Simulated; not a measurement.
**Pt3B: single-point calculation**

- system: Pt3B (8 atoms in the cell)
- method: DFT PBE, scalar-relativistic, plane waves, PAW, no spin polarisation

The structure was made by a generator, so it may or may not be a known phase.

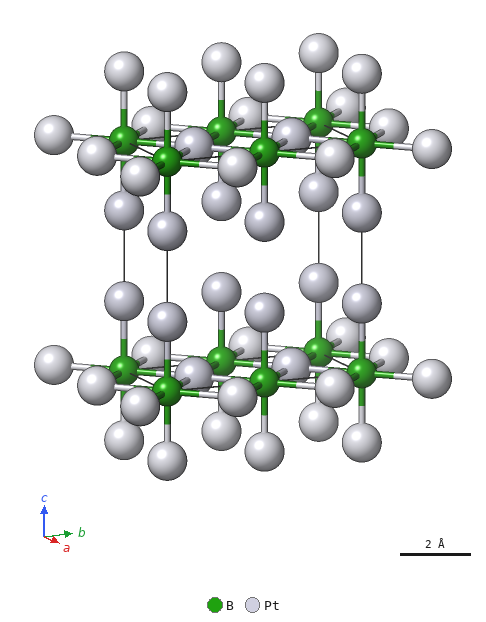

*The structure as given in the input (ball-and-stick view of the cell of the calculation, seen slightly off an axis; neighbours outside the cell are drawn fainter).*

Near neighbours in the crystal (not all of them lie inside the picture): B has 6 Pt at 2.04 to 2.16 Å; Pt has 1 B at 2.04 Å; Pt has 4 B at 2.16 Å.

The input
```yaml
crystal:
  lattice:
    - [3.0491872232, 0.0, 0.0]
    - [0.0, 6.0983744465, 0.0]
    - [0.0, 0.0, 6.7409945196]
  atoms:
    - { symbol: B, position: [0.0, 0.5, 0.0] }
    - { symbol: B, position: [0.0, 0.0, 0.0] }
    - { symbol: Pt, position: [0.0, 0.5, 0.6976254901] }
    - { symbol: Pt, position: [0.0, 0.0, 0.6976254901] }
    - { symbol: Pt, position: [0.0, 0.0, 0.3023745099] }
    - { symbol: Pt, position: [0.0, 0.5, 0.3023745099] }
    - { symbol: Pt, position: [0.5, 0.25, 0.0] }
    - { symbol: Pt, position: [0.5, 0.75, 0.0] }
basis:
  ecutwfc: 420
kpoints:
  mp_grid: { grid: [8, 4, 4] }
hamiltonian:
  xc: pbe
scf:
  occupations: { method: gaussian, width: 0.2 }
  lower_state_search: "off"
output:
  forces: true
  stress: true
  eigenvalues: true
```

Hardware: 1 thread of Intel Xeon (Sapphire Rapids), 64 GiB of memory available, shared host.

Command:
```bash
dft run input.yaml --threads 1 --pin off --max-ram 2560MiB --backend cpu --events-out ev --progress --plain --runs-dir out
```

What the program printed
```
Engine: dft, x86_64-unknown-linux-gnu
Pseudopotentials: kind: paw
Pseudopotential: B, paw, valence charge 3, recommended cutoff 420 eV (normal), B.paw
Pseudopotential: Pt, paw, valence charge 18, recommended cutoff 420 eV (normal), Pt.paw
Functional definition: PBE
  parameter kappa = 0.804
  parameter beta = 0.06672455060314922
  exchange = pbe_x(kappa = kappa, mu = beta*pi^2/3)
  correlation = pbe_c(beta = beta)
Crystal: 8 atoms, lattice volume = 125.349 Å³
Basis set: ecut = 420 eV, 2429 PW (Γ), exchange–correlation on 48×90×96 points (8 copies of the dense FFT grid, shifted against one another)
Bands: 69, of which v1, the nominal top of the filled ones, is band 57 counted from 1 (56 counted from 0)
Symmetry: 16 space group operations
Space group: P4/mmm (ITA 123), of the structure as read, at distance tolerance 5.0e-5 Å
k-points: 45 of 128
Non-local potential: B, projectors of the file, l = 0: 2, l = 1: 2, l = 2: 1
Non-local potential: Pt, projectors of the file, l = 0: 3, l = 1: 2, l = 2: 2, l = 3: 1
PAW form: soft (Blöchl's): semilocal exchange-correlation on the pseudo side does not see the compensation charge
PAW one-centre angular grid: B, 110 points (default); XC on 64 Gauss nodes
PAW one-centre angular grid: Pt, 590 points (default); XC on 64 Gauss nodes
Initial density: superposition of atomic densities (neutral atoms: chi_scale 0, normalization atom), corrected by the library's trained network
Initial wavefunctions: pseudopotential atomic-orbital guess
Functional: x = pbe(κ = 0.804, μ = 0.2195149727645171), c = pbe(β = 0.06672455060314922)
SCF iter   1: F=—  HF=-75447.688701 eV  |F-HF|=—  |Δ(HF+E_count)|=         —  Δρ=5.68e-3  dr2=6.07e-2  ethr=1.77e-3  ⟨swp⟩=5.5  Hψ=11111  notcnv=0  defer=5
preconditioner: auto → LDOS  [metal: Δε(μ)=0.016 eV  Ē_g=7.833 eV  σ=0.200 eV  W_gap=0.04  n_scr=38 (ndim 8)  ℏωp=26.9 eV  f_vac=0.016  D(μ)=4.04/eV (n_scr^D=30)  β→1.0]
SCF iter   2: F=—  HF=-75447.687900 eV  |F-HF|=—  |Δ(HF+E_count)|=   8.01e-4  Δρ=2.27e-3  dr2=9.46e-3  ethr=5.32e-5  ⟨swp⟩=2.3  Hψ=4800  notcnv=0  defer=7
SCF iter   3: F=—  HF=-75447.686807 eV  |F-HF|=—  |Δ(HF+E_count)|=   1.09e-3  Δρ=5.14e-4  dr2=6.42e-4  ethr=8.30e-6  ⟨swp⟩=2.0  Hψ=4115  notcnv=0  defer=7
SCF iter   4: F=—  HF=-75447.686754 eV  |F-HF|=—  |Δ(HF+E_count)|=   5.29e-5  Δρ=1.64e-4  dr2=6.81e-5  ethr=5.64e-7  ⟨swp⟩=2.0  Hψ=4197  notcnv=0  defer=7
SCF iter   5: F=—  HF=-75447.686752 eV  |F-HF|=—  |Δ(HF+E_count)|=   1.88e-6  Δρ=2.76e-5  dr2=7.90e-7  ethr=5.97e-8  ⟨swp⟩=2.0  Hψ=4371  notcnv=0  defer=7
SCF iter   6: F=—  HF=-75447.686752 eV  |F-HF|=—  |Δ(HF+E_count)|=   6.09e-7  Δρ=7.59e-6  dr2=1.08e-7  ethr=8.77e-11  ⟨swp⟩=9.7  Hψ=13365  notcnv=0
SCF iter   7: F=-75447.686752 eV  HF=-75447.686752 eV  |F-HF|=1.12e-9  |Δ(HF+E_count)|=   7.63e-9  Δρ=2.30e-6  dr2=4.99e-9  ethr=8.77e-11  ⟨swp⟩=4.2  Hψ=9992  notcnv=0
SCF 1 converged in 7 iterations: F = -75447.686752 eV  dr2 = 4.99e-9
  greatest PAW one-centre occupation: 1.000 electrons in one spin orbital (limit 2), on the Pt atom at site 7 (counted from 0), in its partial waves of l = 0
```

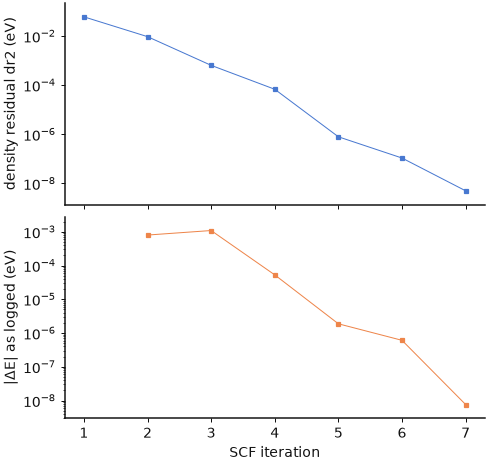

*Convergence of the self-consistent field: density residual dr2 and size of the energy change against the SCF iteration.*

The residual falls at every step.

```
SCF converged after 7 iterations
Free energy (F): -75447.686752 eV
Harris-Foulkes:  -75447.686752 eV  (|F-HF|=1.12e-9)
Internal energy: -75447.603379 eV  (E = F + TS)
E sigma→0 (E₀):  -75447.645066 eV
Entropy (-TS):   -0.083373 eV (-10.422 meV/atom)
Fermi energy:    16.877293 eV
--- Per-component energies (eV) ---
  E_band       = -1364.904052
  E_kinetic    = 3920.912461
  E_local      = -11978.863629  (includes V_loc(G=0)·N_el)
  E_nonlocal   = 1227.879907
  E_hartree    = 4545.493674
  E_xc         = -1630.557977
  E_vxc        = -1887.133120  (∫ρ·V_xc dr)
  E_paw        = -56883.126900  (= ΣΔE_a)
  E_vpaw       = -1738.681616  (= ΣTr[D̂ρ^β])
  E_aug_tail   = 0.001187  (compensation charges beyond the density's cutoff)
  E_ewald      = -14649.342102
  E_smearing   = -0.083373  (= −TS)
  E_closure    = -0.000000  (closes the sum)
  Σ components = -75447.686752   (vs F -75447.686752, Δ=0.00e0)
--- Forces (eV/Å), atoms counted from 1 ---
  atom   1  B     -0.00000000     0.00000000     0.00000000
  atom   2  B     -0.00000000     0.00000000     0.00000000
  atom   3  Pt     0.00000000    -0.00000000    -0.01526662
  atom   4  Pt     0.00000000    -0.00000000    -0.01526662
  atom   5  Pt     0.00000000     0.00000000     0.01526662
  atom   6  Pt     0.00000000     0.00000000     0.01526662
  atom   7  Pt     0.00000000     0.00000000     0.00000000
  atom   8  Pt     0.00000000     0.00000000     0.00000000
  max |Σ_I F_I| component: 3.47e-18 eV/Å
--- Stress (GPa, compression-positive) ---
       -0.004794       0.000000       0.000000
        0.000000      -0.004793       0.000000
        0.000000       0.000000      -0.128159
  P = ⅓ Tr σ = -0.0459 GPa (-0.459 kbar)
--- Band table (eV; the first three rows and the last of 45) ---
  k-point 0: bands = ["-81.7676", "-81.7648", "-80.8306", "-80.8281", "-80.8206", "-80.8181", "-36.2176", "-36.1170", "-36.1170", "-36.1056", "-35.8275", "-35.8146", "-35.4386", "-35.4240", "-35.2446", "-35.2411", "-34.9857", "-34.9619", "-34.9018", "-34.9018", "-34.8965", "-34.8857", "-34.8857", "-34.8796", "4.8988", "8.2107", "8.4252", "10.2811", "10.5709", "10.9364", "11.1024", "11.2862", "12.8688", "12.9913", "13.1219", "13.2113", "13.5041", "13.5733", "13.6405", "13.6405", "13.6636", "13.8160", "13.8680", "13.9832", "14.0006", "14.0006", "14.2239", "14.9606", "15.1478", "15.2934", "15.3917", "15.8021", "15.9038", "16.2172", "16.2256", "16.3223", "16.3256", "16.6080", "16.6080", "18.5949", "19.1219", "19.1219", "19.2482", "19.7401", "21.8120", "25.3235", "25.8407", "26.9161", "27.0099"]
  k-point 1: bands = ["-81.7676", "-81.7648", "-80.8306", "-80.8281", "-80.8206", "-80.8181", "-36.2170", "-36.1170", "-36.1170", "-36.1056", "-35.8296", "-35.8147", "-35.4319", "-35.4279", "-35.2455", "-35.2413", "-34.9835", "-34.9641", "-34.9023", "-34.9023", "-34.8965", "-34.8853", "-34.8853", "-34.8796", "4.9682", "8.3752", "8.4457", "10.0191", "10.3441", "10.5902", "11.1139", "11.3052", "12.4376", "12.9456", "12.9796", "13.3627", "13.3887", "13.4635", "13.4837", "13.4837", "13.8179", "13.8394", "13.8691", "14.3346", "14.3346", "14.3773", "14.7804", "15.0084", "15.0218", "15.2449", "15.6252", "16.0854", "16.1516", "16.1813", "16.1976", "16.1976", "16.2268", "16.4199", "16.9414", "18.4038", "18.6407", "19.4367", "19.4367", "20.0125", "22.6848", "23.0273", "25.1698", "25.9279", "27.1400"]
  k-point 2: bands = ["-81.7676", "-81.7648", "-80.8306", "-80.8281", "-80.8206", "-80.8181", "-36.2165", "-36.1170", "-36.1170", "-36.1056", "-35.8317", "-35.8147", "-35.4316", "-35.4251", "-35.2503", "-35.2381", "-34.9805", "-34.9670", "-34.9027", "-34.9027", "-34.8964", "-34.8848", "-34.8848", "-34.8797", "5.0428", "8.4669", "8.6111", "9.6843", "9.8731", "10.6102", "11.1256", "11.4764", "12.1239", "12.8009", "12.8420", "13.2091", "13.2570", "13.3986", "13.3986", "13.5508", "13.8129", "13.8198", "13.9695", "14.6460", "14.6991", "14.6991", "14.8098", "15.0173", "15.3453", "15.3572", "15.7315", "15.7315", "16.0604", "16.1862", "16.2890", "16.4023", "16.4593", "16.7730", "17.3134", "17.4789", "18.6878", "19.7081", "19.7081", "20.7258", "21.4376", "23.3444", "23.5067", "26.0258", "27.2060"]
  k-point 44: bands = ["-81.7634", "-81.7634", "-80.8268", "-80.8268", "-80.8169", "-80.8169", "-36.2102", "-36.2102", "-36.1550", "-36.1550", "-35.8085", "-35.8085", "-35.4279", "-35.4279", "-35.2378", "-35.2378", "-34.9793", "-34.9793", "-34.9623", "-34.9623", "-34.9374", "-34.9374", "-34.9188", "-34.9188", "7.6078", "7.6078", "9.9318", "9.9318", "10.2985", "10.2985", "11.6021", "11.6021", "12.0759", "12.0759", "12.6411", "12.6411", "12.9624", "12.9624", "13.8243", "13.8243", "14.2713", "14.2713", "14.6580", "14.6580", "14.9892", "14.9892", "15.0789", "15.0789", "15.5303", "15.5303", "16.0168", "16.0168", "16.2482", "16.2482", "17.5878", "17.5878", "17.8000", "17.8000", "19.1563", "19.1563", "19.6941", "19.6941", "20.0896", "20.0896", "22.1924", "22.1924", "23.7848", "23.7848", "24.7100"]
```

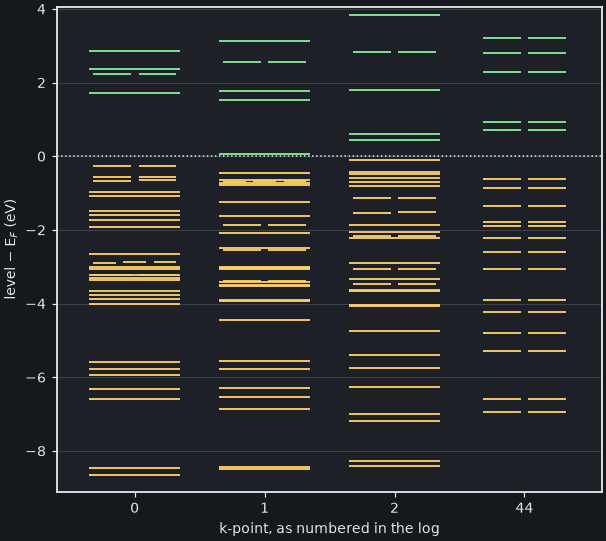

*Kohn–Sham levels near the Fermi level (dotted) at the few k-points that the log prints; levels within 0.02 eV of each other stand side by side.*

The system is metallic on the full mesh.

Key numbers

- outcome: converged
- space group (tolerance 0.01 Å): P4/mmm (123)
- electrons treated: 114
- free energy: −75447.6868 eV
- Fermi energy: 16.877 eV
- gap on the k-point mesh: none (metallic)
- pressure: −0.05 GPa
- largest force (length of the vector): 0.015 eV/Å
- wall time: 15 s
- peak memory: 0.58 GiB

Spin–orbit coupling is left out, which matters for Pt.
